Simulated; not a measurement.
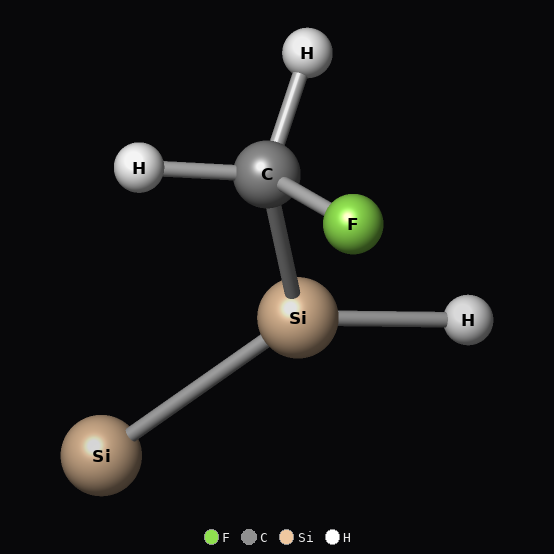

The computed structure is the end point of a PBE0-D4/def2-TZVP optimisation. No frequency run is at hand to confirm it as a minimum. Level of theory: RHF-CCSD(T), frozen core/def2-TZVPP.

Give the T1 diagnostic at this level.

Answer. 0.017.

Time and hardware: the CCSD(T)/def2-TZVPP run behind this (7 atoms in its input) needed 58 s of wall time on 2 threads of Arm Neoverse V1. The host was shared with other jobs. The program was a development build.
